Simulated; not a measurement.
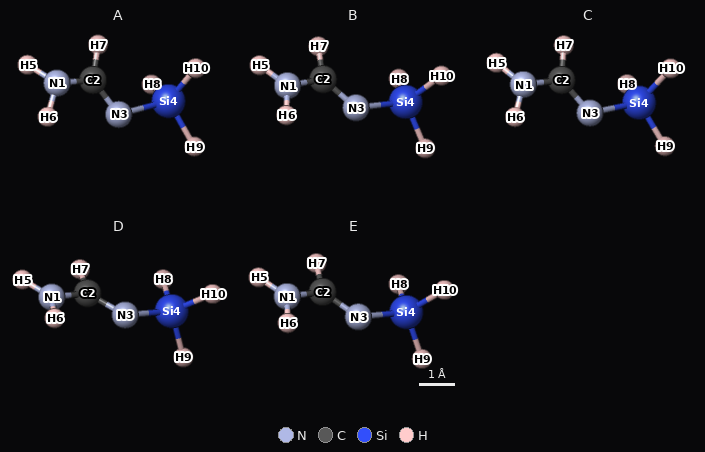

5 geometries from one relaxation of CH6N2Si (coarse preliminary run), in shuffled order. A ball-and-stick model, seen at a tilt.

The start comes from a force field.

The calculation used RKS PBE-D4/def2-SVP. Set-up: force threshold 0.03 eV/Å; at most 200 steps.

Order the frames from highest to lowest energy.

A, C, B, E, D. They are steps 0, 2, 4, 6, 11, at +13.4 kcal/mol, +2.53 kcal/mol, +1.24 kcal/mol, +0.39 kcal/mol relative to the last. The energy falls by 13.4 kcal/mol in 10 accepted moves (11 points after the start). The largest force component goes from 4 to 0.011 eV/Å. The line search rejected the trial step at point 7 of the run, counted from 0. The atom that moves furthest after the best rigid fit is H7 (0.90 Å). By element the largest moves are H 0.90 Å, N 0.40 Å, C 0.25 Å, Si 0.12 Å. Near-neighbour distances that change, for instance: Si4–H10 1.415 → 1.506 Å, N1–C2 1.293 → 1.362 Å, N3–Si4 1.800 → 1.740 Å, N1–H6 1.063 → 1.021 Å. Bond angles that change, for instance: C2–N3–Si4 112.9° → 124.7°, H5–N1–H6 108.7° → 119.6°, N3–Si4–H8 105.9° → 112.8°. Among other motions, groups turn about N3–Si4 by about 60°. Cost: 9 s on 2 threads of Intel Xeon 6975P-C, with other jobs on the host.
